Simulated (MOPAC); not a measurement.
# Frequency calculation of C2H6Cl2Si (part 1 of 3)

System: C2H6Cl2Si, SMILES C[Si](C)(Cl)Cl.
Method: MNDOD, closed shell, COSMO solvent acetonitrile (MOPAC 23.2.5).

The geometry was optimised with MNDOD.

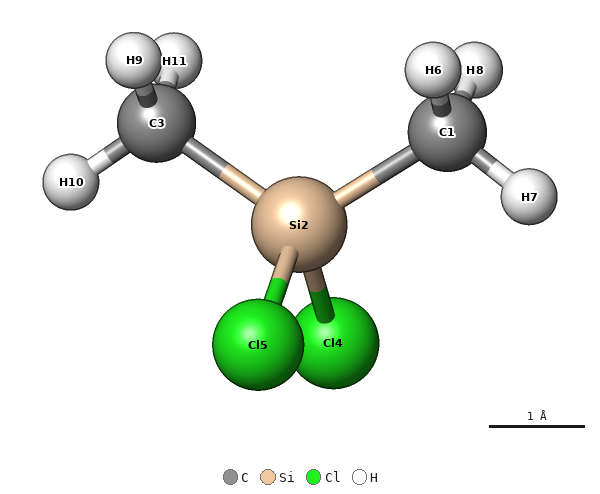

**Figure 1.** The input geometry (ball-and-stick view, seen at a tilt; atoms are numbered from 1 in the order of the input).

**Input file (calc.mop)**
```
MNDOD THERMO(298,598,100) FORCE EPS=35.7 PRECISE THREADS=1 AUX(PRECISION=6)
C2H6Cl2Si
C[Si](C)(Cl)Cl
C     -1.504807 1     0.255790 1     0.548258 1
Si     0.044514 1     0.408503 1    -0.501335 1
C      1.401911 1    -0.808566 1    -0.052756 1
Cl    -0.461371 1     0.160739 1    -2.505618 1
Cl     0.786701 1     2.348053 1    -0.344194 1
H     -1.272541 1     0.419337 1     1.628116 1
H     -2.278061 1     1.002850 1     0.247668 1
H     -1.954859 1    -0.761233 1     0.448416 1
H      1.718032 1    -0.678946 1     1.010260 1
H      2.303463 1    -0.671966 1    -0.696835 1
H      1.049672 1    -1.861033 1    -0.175888 1
```

Run as:
```bash
mopac calc.mop
```

**The program's output**
```
MOPAC v23.2.5
MNDOD CALCULATION RESULTS

 *  MNDOD      - The MNDOD Hamiltonian to be used
 *  EPS=35.7   - USE COSMO IMPLICIT SOLVATION MODEL
 *  PRECISE    - TIGHTER CRITERIA TO BE USED
 *  FORCE      - FORCE CALCULATION SPECIFIED
 *  THREADS=1  - MULTI-THREADING NOT USED
 *  AUX        - OUTPUT AUXILIARY INFORMATION
 *  THERMO     - THERMODYNAMIC QUANTITIES TO BE CALCULATED
MNDOD THERMO(298,598,100) FORCE EPS=35.7 PRECISE THREADS=1 AUX(PRECISION=6)
 C2H6Cl2Si
 C[Si](C)(Cl)Cl
   ATOM   CHEMICAL          X               Y               Z
  NUMBER   SYMBOL      (ANGSTROMS)     (ANGSTROMS)     (ANGSTROMS)

     1       C         -1.50480700  *   0.25579000  *   0.54825800  *
     2      Si          0.04451400  *   0.40850300  *  -0.50133500  *
     3       C          1.40191100  *  -0.80856600  *  -0.05275600  *
     4      Cl         -0.46137100  *   0.16073900  *  -2.50561800  *
     5      Cl          0.78670100  *   2.34805300  *  -0.34419400  *
     6       H         -1.27254100  *   0.41933700  *   1.62811600  *
     7       H         -2.27806100  *   1.00285000  *   0.24766800  *
     8       H         -1.95485900  *  -0.76123300  *   0.44841600  *
     9       H          1.71803200  *  -0.67894600  *   1.01026000  *
    10       H          2.30346300  *  -0.67196600  *  -0.69683500  *
    11       H          1.04967200  *  -1.86103300  *  -0.17588800  *

          CARTESIAN COORDINATES

    NO.       ATOM           X           Y           Z

     1         C         -1.5048      0.2558      0.5483
     2        Si          0.0445      0.4085     -0.5013
     3         C          1.4019     -0.8086     -0.0528
     4        Cl         -0.4614      0.1607     -2.5056
     5        Cl          0.7867      2.3481     -0.3442
     6         H         -1.2725      0.4193      1.6281
     7         H         -2.2781      1.0029      0.2477
     8         H         -1.9549     -0.7612      0.4484
     9         H          1.7180     -0.6789      1.0103
    10         H          2.3035     -0.6720     -0.6968
    11         H          1.0497     -1.8610     -0.1759

           Empirical Formula: C2 H6 Si Cl2  =    11 atoms

      MOLECULAR POINT GROUP   :   C2v

      RHF CALCULATION, NO. OF DOUBLY OCCUPIED LEVELS = 16

          HEAT OF FORMATION =    -113.218744 KCALS/MOLE

          CARTESIAN COORDINATE DERIVATIVES

   NUMBER  ATOM         X            Y            Z

     1       C     -0.038507     0.013369    -0.064705
     2      Si      0.107491    -0.123361     0.283070
     3       C      0.016483     0.050176    -0.081466
     4      Cl     -0.080059     0.101476    -0.236979
     5      Cl     -0.002001     0.002099     0.036161
     6       H     -0.026439    -0.001732     0.001455
     7       H     -0.008713    -0.012473     0.001092
     8       H      0.001604    -0.033230     0.022847
     9       H      0.019521    -0.000177     0.029863
    10       H     -0.004893     0.017941    -0.023062
    11       H      0.015514    -0.014087     0.031724

 DIPOLE           X         Y         Z       TOTAL
 POINT-CHG.    -1.226     1.898     0.008     2.259
 HYBRID        -0.174     0.270    -0.001     0.321
 SUM           -1.400     2.168     0.008     2.580

          GRADIENT NORM =   0.45002

          TIME FOR SCF CALCULATION =    0.02

          TIME FOR DERIVATIVES     =    0.01

          MOLECULAR WEIGHT =  129.06

          ROTATIONAL CONSTANTS IN CM(-1)

          A =    0.08173785   B =    0.05992307   C =    0.05236390

           PRINCIPAL MOMENTS OF INERTIA IN UNITS OF 10**(-40)*GRAM-CM**2

          A =      342.4851   B =      467.1655   C =      534.6048

          ORIENTATION OF MOLECULE IN FORCE CALCULATION

    NO.       ATOM         X         Y         Z

     1          C      -2.1180    0.3724    0.0005
     2         Si      -0.2404    0.3724    0.0005
     3          C       0.5299    2.0846    0.0005
     4         Cl       0.4424   -0.6849    1.6589
     5         Cl       0.4419   -0.6837   -1.6598
     6          H      -2.5167    0.9025   -0.8977
     7          H      -2.5272   -0.6663   -0.0056
     8          H      -2.5163    0.8915    0.9053
     9          H       0.2071    2.6668   -0.8959
    10          H       1.6450    2.0318   -0.0093
    11          H       0.2225    2.6595    0.9071

    FIRST DERIVATIVES WILL BE USED IN THE CALCULATION OF SECOND DERIVATIVES

          ESTIMATED TIME TO COMPLETE CALCULATION =        4.12 SECONDS

    FOR POINT-GROUP C2v  THERE ARE   4 UNIQUE SYMMETRY FUNCTIONS.

 STEP:   1 TIME =     0.09 SECS, INTEGRAL =      0.09 TIME LEFT: 172799.88
 STEP:   2 TIME =     0.08 SECS, INTEGRAL =      0.16 TIME LEFT: 172799.80
 STEP:   3 TIME =     0.07 SECS, INTEGRAL =      0.23 TIME LEFT: 172799.73
 STEP:   4 TIME =     0.08 SECS, INTEGRAL =      0.31 TIME LEFT: 172799.66
 STEP:   5 TIME =     0.08 SECS, INTEGRAL =      0.39 TIME LEFT: 172799.58
 STEP:   6 TIME =     0.08 SECS, INTEGRAL =      0.47 TIME LEFT: 172799.50
 STEP:   7                       INTEGRAL =      0.47 TIME LEFT: 172799.50
 STEP:   8                       INTEGRAL =      0.47 TIME LEFT: 172799.50
 STEP:   9                       INTEGRAL =      0.47 TIME LEFT: 172799.50
 STEP:  10 TIME =     0.08 SECS, INTEGRAL =      0.55 TIME LEFT: 172799.42
 STEP:  11 TIME =     0.08 SECS, INTEGRAL =      0.62 TIME LEFT: 172799.34
 STEP:  12 TIME =     0.08 SECS, INTEGRAL =      0.70 TIME LEFT: 172799.27
 STEP:  13                       INTEGRAL =      0.70 TIME LEFT: 172799.27
 STEP:  14                       INTEGRAL =      0.70 TIME LEFT: 172799.27
 STEP:  15                       INTEGRAL =      0.70 TIME LEFT: 172799.27
 STEP:  16 TIME =     0.07 SECS, INTEGRAL =      0.77 TIME LEFT: 172799.20
 STEP:  17 TIME =     0.08 SECS, INTEGRAL =      0.85 TIME LEFT: 172799.12
 STEP:  18 TIME =     0.07 SECS, INTEGRAL =      0.92 TIME LEFT: 172799.05
 STEP:  19 TIME =     0.07 SECS, INTEGRAL =      0.99 TIME LEFT: 172798.98
 STEP:  20 TIME =     0.08 SECS, INTEGRAL =      1.07 TIME LEFT: 172798.90
 STEP:  21 TIME =     0.07 SECS, INTEGRAL =      1.14 TIME LEFT: 172798.83
 STEP:  22                       INTEGRAL =      1.14 TIME LEFT: 172798.83
 STEP:  23                       INTEGRAL =      1.14 TIME LEFT: 172798.83
 STEP:  24                       INTEGRAL =      1.14 TIME LEFT: 172798.83
 STEP:  25                       INTEGRAL =      1.14 TIME LEFT: 172798.83
 STEP:  26                       INTEGRAL =      1.14 TIME LEFT: 172798.83
 STEP:  27                       INTEGRAL =      1.14 TIME LEFT: 172798.83
 STEP:  28                       INTEGRAL =      1.14 TIME LEFT: 172798.83
 STEP:  29                       INTEGRAL =      1.14 TIME LEFT: 172798.83
 STEP:  30                       INTEGRAL =      1.14 TIME LEFT: 172798.83
 STEP:  31                       INTEGRAL =      1.14 TIME LEFT: 172798.83
 STEP:  32                       INTEGRAL =      1.14 TIME LEFT: 172798.83
 STEP:  33                       INTEGRAL =      1.14 TIME LEFT: 172798.83

(To convert to Hartree/Bohr^2, multiply by (10^(-21) x N x a0^2)/(4.184 x 627.51) =  0.0642)

           FORCE MATRIX IN MILLIDYNES/ANGSTROM

                  C  1      Si  2       C  3      Cl  4      Cl  5       H  6
 ------------------------------------------------------------------------------
     C    1  13.334212
    Si    2   2.544092   8.060848
     C    3   0.265225   2.537082  13.334212
    Cl    4   0.347277   2.361161   0.356994   3.209920
    Cl    5   0.359765   2.358086   0.339764   0.427056   3.209920
     H    6   5.162443   0.458442   0.015308   0.061997   0.013249   5.950402
     H    7   5.172742   0.464351   0.057229   0.008857   0.009845   0.575870
     H    8   5.161155   0.453712   0.015030   0.009563   0.065810   0.577221
     H    9   0.015030   0.454090   5.161155   0.065810   0.009563   0.006152
     H   10   0.057127   0.464284   5.172319   0.009160   0.009347   0.004244
     H   11   0.014157   0.453430   5.160516   0.009137   0.065539   0.003209

                  H  7       H  8       H  9       H 10       H 11
 ------------------------------------------------------------------
     H    7   5.959190
     H    8   0.576410   5.950402
     H    9   0.004197   0.003209   5.950402
     H   10   0.013236   0.004244   0.576410   5.959190
     H   11   0.004112   0.006152   0.577221   0.575870   5.950402

          HEAT OF FORMATION =    -113.218744 KCALS/MOLE

          ZERO POINT ENERGY      50.627 KCAL/MOL

           NORMAL COORDINATE ANALYSIS (Total motion = 1 Angstrom)

   Root No.       1         2         3         4         5         6         7         8

                 1 A2      1 B1      1 A1      2 A2      2 B1      2 A1      1 B2      3 A1

                  87.2     105.7     148.1     171.6     232.9     236.0     240.9     510.9

           1   -0.0000    0.0000    0.0219    0.0000    0.0000   -0.0239    0.0665    0.0852
           2    0.0000    0.0000   -0.0823   -0.0000   -0.0000   -0.0715   -0.0530   -0.0109
           3   -0.0162   -0.0016   -0.0000    0.0839    0.0711   -0.0000   -0.0000   -0.0000
           4   -0.0000    0.0000    0.0229    0.0000   -0.0000   -0.0247    0.0677    0.0579
           5   -0.0000   -0.0000   -0.0354    0.0000    0.0000    0.0382    0.0437   -0.0896
           6   -0.0000    0.0048   -0.0000    0.0000   -0.0436    0.0000    0.0000   -0.0000
           7   -0.0000    0.0000    0.0660    0.0000    0.0000    0.0750   -0.0209   -0.0250
           8   -0.0000    0.0000   -0.0538    0.0000   -0.0000   -0.0077    0.0825   -0.0822
           9    0.0162   -0.0016   -0.0000   -0.0839    0.0712   -0.0000    0.0000   -0.0000
          10    0.0024    0.0039   -0.0282   -0.0340   -0.0181   -0.0024   -0.0353   -0.0347
          11    0.0016   -0.0060    0.0437   -0.0220    0.0280    0.0037   -0.0228    0.0537
          12    0.0000   -0.0010    0.0717   -0.0000   -0.0157   -0.0311   -0.0000   -0.0834
          13   -0.0024   -0.0039   -0.0282    0.0340    0.0181   -0.0024   -0.0353   -0.0346
          14   -0.0016    0.0060    0.0437    0.0220   -0.0280    0.0037   -0.0228    0.0536
          15    0.0000   -0.0010   -0.0717   -0.0000   -0.0158    0.0311   -0.0000    0.0834
          16    0.0079    0.0028    0.0040   -0.0507   -0.0731   -0.0661    0.0287    0.1149
          17   -0.1385   -0.1413   -0.0963   -0.0505   -0.0244   -0.1051   -0.0819    0.0145
          18   -0.1008   -0.0854   -0.0002    0.0774    0.0903   -0.0005    0.0003    0.0002
          19    0.0000    0.0000    0.0570    0.0000    0.0000    0.0603    0.1364    0.0191
          20   -0.0000   -0.0000   -0.0968   -0.0000   -0.0000   -0.1062   -0.0818    0.0148
          21    0.1379    0.1585   -0.0000    0.1648    0.1326   -0.0000   -0.0000   -0.0000
          22   -0.0079   -0.0028    0.0040    0.0507    0.0731   -0.0661    0.0287    0.1149
          23    0.1386    0.1414   -0.0963    0.0505    0.0243   -0.1051   -0.0819    0.0145
          24   -0.1007   -0.0853    0.0002    0.0775    0.0904    0.0005   -0.0004   -0.0003
          25   -0.1230    0.1277    0.0862   -0.0669    0.0523    0.1230   -0.0628   -0.0604
          26    0.0642   -0.0607   -0.0433   -0.0254    0.0565    0.0169    0.0599   -0.0988
          27    0.1008   -0.0854   -0.0002   -0.0774    0.0904   -0.0005   -0.0003    0.0002
          28   -0.0000    0.0000    0.0648    0.0000    0.0000    0.0719   -0.0184   -0.0212
          29    0.0000   -0.0000   -0.0918    0.0000   -0.0000   -0.0987    0.1580   -0.0114
          30   -0.1379    0.1585   -0.0000   -0.1648    0.1327   -0.0000    0.0000   -0.0000
          31    0.1230   -0.1277    0.0862    0.0669   -0.0523    0.1230   -0.0628   -0.0604
          32   -0.0643    0.0607   -0.0433    0.0254   -0.0566    0.0169    0.0599   -0.0988
          33    0.1007   -0.0854    0.0002   -0.0774    0.0904    0.0005    0.0004   -0.0003

   Root No.       9        10        11        12        13        14        15        16

                 3 B1      4 A1      2 B2      3 A2      3 B2      4 B1      5 A1      6 A1

                 551.0     753.0     814.4     856.4     879.4     897.4     915.5    1414.7

           1    0.0000    0.1175    0.0589    0.0000    0.0450    0.0000    0.0063    0.0346
           2    0.0000    0.0141   -0.0273    0.0001    0.0334    0.0000   -0.0373   -0.0010
           3    0.0256    0.0000   -0.0000   -0.0368    0.0000    0.0378   -0.0000   -0.0000
           4    0.0000   -0.0390   -0.0360    0.0000   -0.0430    0.0000   -0.0120    0.0001
           5   -0.0001    0.0604   -0.0232    0.0000   -0.0278    0.0000    0.0186   -0.0002
           6    0.1971    0.0000   -0.0000   -0.0000   -0.0000   -0.0217    0.0000   -0.0000
           7    0.0000   -0.0611   -0.0006    0.0001    0.0489    0.0000    0.0314   -0.0133
           8   -0.0000   -0.1013    0.0649   -0.0000    0.0272   -0.0000   -0.0211   -0.0320
           9    0.0256   -0.0000    0.0000    0.0368   -0.0000    0.0378   -0.0000   -0.0000
          10   -0.0356    0.0024   -0.0009    0.0009    0.0008   -0.0003    0.0002    0.0000
          11    0.0551   -0.0038   -0.0006    0.0006    0.0005    0.0004   -0.0003   -0.0000
          12   -0.0844    0.0067   -0.0000    0.0000    0.0000    0.0007    0.0005    0.0001
          13    0.0356    0.0024   -0.0009   -0.0009    0.0007    0.0003    0.0002    0.0000
          14   -0.0551   -0.0038   -0.0006   -0.0006    0.0005   -0.0004   -0.0004   -0.0001
          15   -0.0844   -0.0067   -0.0000    0.0000    0.0000    0.0007   -0.0005   -0.0000
          16    0.1176    0.0712    0.1414   -0.1933   -0.0601    0.1884    0.1105   -0.1428
          17    0.0003   -0.0160    0.0452    0.0002   -0.0544   -0.0012    0.0527   -0.0262
          18   -0.0273   -0.0025   -0.0026    0.0598   -0.0020   -0.0577   -0.0008    0.0553
          19   -0.0000    0.1903   -0.1075   -0.0000    0.2479    0.0000   -0.1984   -0.1416
          20    0.0000   -0.0225    0.0426    0.0001   -0.0611    0.0000    0.0536    0.0618
          21   -0.0276   -0.0000   -0.0000    0.0574    0.0000   -0.0565    0.0000   -0.0000
          22   -0.1176    0.0712    0.1414    0.1933   -0.0601   -0.1884    0.1105   -0.1428
          23   -0.0003   -0.0160    0.0452   -0.0001   -0.0544    0.0013    0.0527   -0.0261
          24   -0.0273    0.0025    0.0025    0.0598    0.0020   -0.0577    0.0008   -0.0554
          25   -0.0487   -0.0146    0.0995   -0.0794   -0.0743   -0.0764   -0.0936    0.0826
          26   -0.1070   -0.0715    0.1102   -0.1762   -0.0324   -0.1722   -0.0790    0.1193
          27   -0.0273   -0.0025    0.0026   -0.0599    0.0020   -0.0578   -0.0008    0.0554
          28    0.0000   -0.0578   -0.0055    0.0001    0.0464    0.0000    0.0328    0.0020
          29   -0.0000   -0.1828   -0.1156   -0.0000    0.2511   -0.0000    0.2029    0.1545
          30   -0.0275   -0.0000   -0.0000   -0.0574    0.0000   -0.0565    0.0000    0.0000
          31    0.0487   -0.0146    0.0994    0.0796   -0.0743    0.0764   -0.0936    0.0826
          32    0.1070   -0.0715    0.1102    0.1762   -0.0324    0.1722   -0.0790    0.1194
          33   -0.0272    0.0025   -0.0025   -0.0598   -0.0021   -0.0577    0.0007   -0.0554

   Root No.      17        18        19        20        21        22        23        24

                 7 A1      4 B2      5 B2      4 A2      5 B1      6 B1      5 A2      6 B2

                1415.9    1416.1    1418.8    1418.9    1419.4    3230.1    3230.1    3230.2
```

Timing: the MOPAC run behind this (11 atoms in its input) took 1.5 s (wall time) on one thread of Arm Neoverse N1. The host was shared, so the time is rough.
